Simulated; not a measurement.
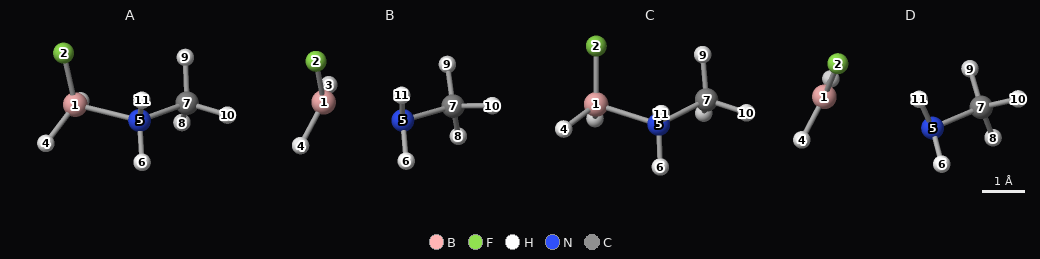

4 geometries from one relaxation of CH7BFN, in shuffled order. The picture is a ball-and-stick view, seen from a free direction.

The run was meant to prepare an end point of a later path (reaction) calculation, from a guessed geometry; whether the relaxed structure still is that end point isn't judged here.

Theory: RKS B3LYP/def2-mTZVP. Settings: no spin polarisation; force threshold 0.03 eV/Å; at most 50 steps.

Q: Put them in the order of the run, from the start to the converged end.

A: D, B, A, C. They are steps 0, 3, 10, 18, at +21.1 kcal/mol, +9.25 kcal/mol, +1.81 kcal/mol relative to the last. The energy falls by 21.1 kcal/mol in 17 accepted moves (18 points after the start). Largest force component: 0.83 eV/Å at the start, 0.014 eV/Å at the end. The line search rejected the trial step at point 15 of the run, counted from 0. The forces were under the threshold at step 16 (counted from 0), but the run went on from there. The atom that moves furthest after the best rigid fit is H3 (1.11 Å). By element the largest moves are H 1.11 Å, F 1.01 Å, B 0.78 Å, C 0.40 Å, N 0.35 Å. Near-neighbour distances that change, for instance: B1–N5 2.737 → 1.661 Å, B1–F2 1.333 → 1.408 Å, B1–H3 1.189 → 1.211 Å, N5–C7 1.465 → 1.485 Å. New bonds form: B1–N5 (2.74 → 1.66 Å). Bond angles that change, for instance: H3–B1–H4 124.8° → 115.0°, F2–B1–H3 117.5° → 113.9°, N5–C7–H10 114.6° → 111.5°. The run took 39 s on 2 threads of Arm Neoverse V2, with other jobs on the host, peak memory 0.18 GiB.
